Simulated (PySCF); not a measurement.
# C$_{4}$H$_{6}$F$_{3}$Ge: EPR calculation

System: C$_{4}$H$_{6}$F$_{3}$Ge, multiplicity 2.
Method: UKS B3LYP, def2-TZVP-core on Ge, pcH-1 on C F H, non-relativistic, mean-field spin-orbit, GIAO (PySCF 2.14.0).

It belongs to a series of runs on one base structure; here: H removed from Ge.

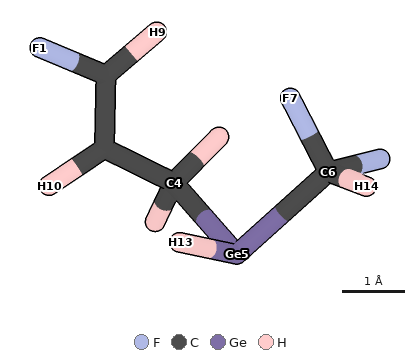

**Figure 1.** The structure as given in the input (stick view, seen at a tilt; atoms are numbered from 1 in the order of the input). Sticks mark near contacts. Bond lengths as drawn: C–C 1.34 to 1.45 Å, C–F 1.34 to 1.36 Å, C–Ge 2.08 to 2.10 Å, C–H 1.08 to 1.10 Å and Ge–H 1.59 Å.

## Input
```
{"job": {"kind": "epr", "basis": "pcH-1"}, "charge": 0, "multiplicity": 2}
F     -2.783333     1.434000    -0.574316
C     -1.751941     0.585498    -0.668175
C     -1.551054    -0.354401     0.258500
C     -0.450732    -1.300737     0.228943
Ge     1.050656    -0.359171     1.362157
C      2.190925     0.501677    -0.148816
F      1.320552     1.124974    -0.994333
F      2.767546    -0.496690    -0.875075
H     -1.158726     0.749806    -1.554332
H     -2.228311    -0.395233     1.101569
H     -0.693970    -2.257973     0.677889
H     -0.004703    -1.430138    -0.753065
H      0.319060     0.976047     1.803033
H      2.973355     1.221868     0.113855
```

The first line tells a small driver script what to run in PySCF; the rest is the geometry in Å.

Launched with:
```bash
OMP_NUM_THREADS=1 python <driver script> task.json out
```

## Output
```
UKS, coarse grid
  cycle   1  E = -2532.40180091  |g| = 1.42e+00
  cycle   2  E = -2532.13963843  |g| = 1.29e+00
  cycle   3  E = -2532.48886751  |g| = 4.78e-01
  cycle   4  E = -2532.56649190  |g| = 9.12e-02
  cycle   5  E = -2532.56970970  |g| = 2.98e-02
  cycle   6  E = -2532.57011308  |g| = 1.19e-02
  cycle   7  E = -2532.57015878  |g| = 2.86e-03
  cycle   8  E = -2532.57016579  |g| = 1.47e-03
  cycle   9  E = -2532.57016603  |g| = 5.71e-04
UKS, final grid
  cycle   1  E = -2532.57019942  |g| = 5.40e-04
  cycle   2  E = -2532.57019937  |g| = 8.02e-04
  cycle   3  E = -2532.57019969  |g| = 1.60e-04
  cycle   4  E = -2532.57019973  |g| = 1.12e-04
  cycle   5  E = -2532.57019976  |g| = 4.65e-05
  cycle   6  E = -2532.57019976  |g| = 2.76e-05
E = -2532.57019976 Eh   <S^2> = 0.7568 (exact 0.7500)
g shifts (ppm)      1          2          3
  rmc          -178       -178       -178
  gc              7         13         19
  oz_so       -1035       4550      11590
  total       -1202       4388      11433
hyperfine (MHz)  atom isotope    a_iso     a_fc   dipolar eigenvalues
    0   19F      36.54      36.33    -65.12    -57.80    122.92
    1   13C      17.95      17.91    -16.80    -16.54     33.34
    2   13C      -0.60      -0.57     -8.51      2.04      6.48
    3   13C      39.32      39.14    -13.28    -12.08     25.36
    4  73Ge    -149.19    -151.61    -57.65     27.58     30.07
    5   13C      41.64      41.69     -4.51     -4.05      8.56
    6   19F      74.98      73.89    -50.95    -48.78     99.72
    7   19F      -6.09      -5.17     -7.83     -6.06     13.89
    8    1H     -13.30     -13.30     -6.59     -0.83      7.41
    9    1H       2.43       2.44     -2.86      0.72      2.14
   10    1H     -12.53     -12.51     -6.84     -1.79      8.63
   11    1H       6.62       6.59     -5.77     -0.15      5.92
   12    1H     105.44     105.32     -5.75     -0.83      6.59
   13    1H      -2.67      -2.64     -2.85     -1.55      4.40
```

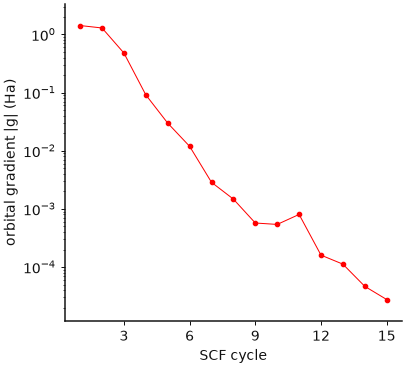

**Figure 2.** Convergence of the self-consistent field: orbital gradient |g| against the SCF cycle. All cycles printed in the log are drawn one after another.

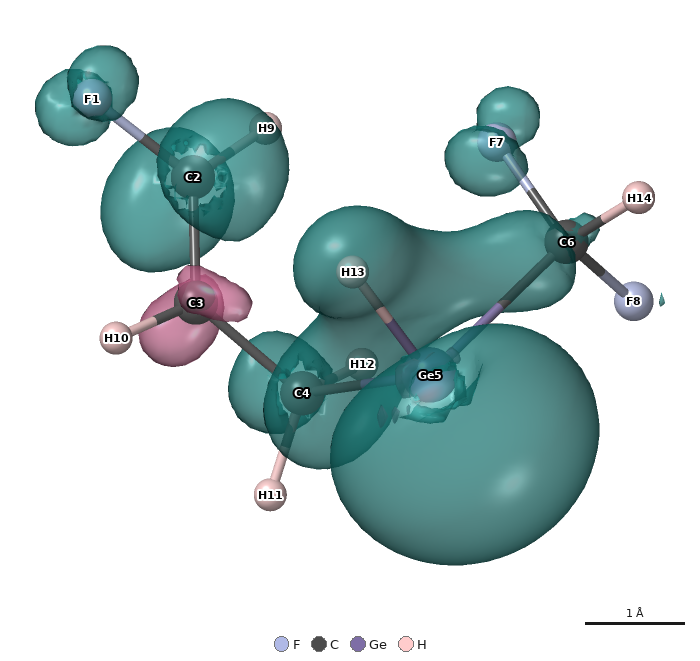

**Figure 3.** Isosurfaces of the spin density at +0.015 (teal) and −0.015 e/Å³ (pink), seen at an oblique angle. The unpaired spin (1 electron) lies mostly on Ge5 (about 0.6), C2 (about 0.1) and C4 (about 0.1), in electrons by Hirshfeld's partition.

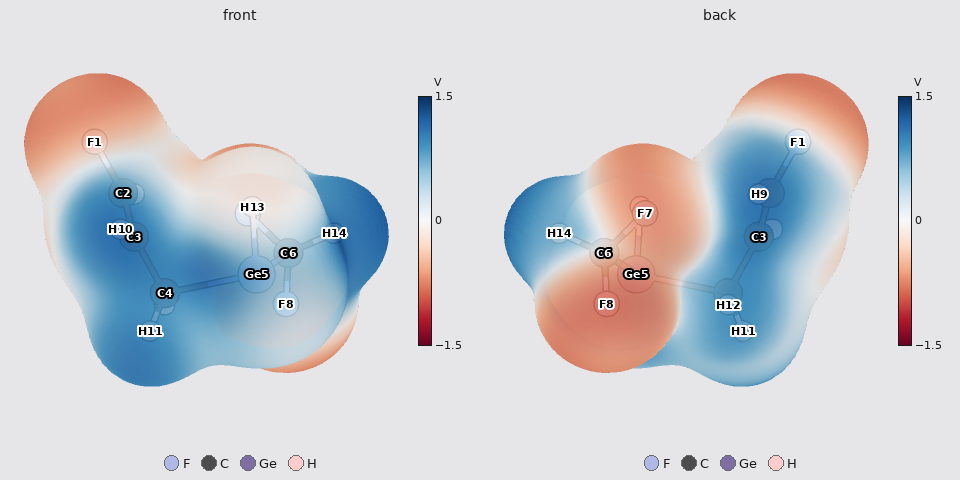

**Figure 4.** The electrostatic potential painted on the density surface at 0.002 e/bohr³, seen at a tilt and from behind; red is negative and blue positive. A positive charge is drawn to the negative regions and a negative charge to the positive ones.

## Results in brief

```tsv
quantity	value
outcome	converged
total energy	−2532.570200 hartree
⟨S²⟩	0.757
isotropic g	2.0072
hardware	1 CPU thread, shared host
wall time	3.9 min
peak memory	1.4 GiB
```

Hardware used: one thread of Intel Xeon Platinum 8259CL. The machine was shared with other jobs.
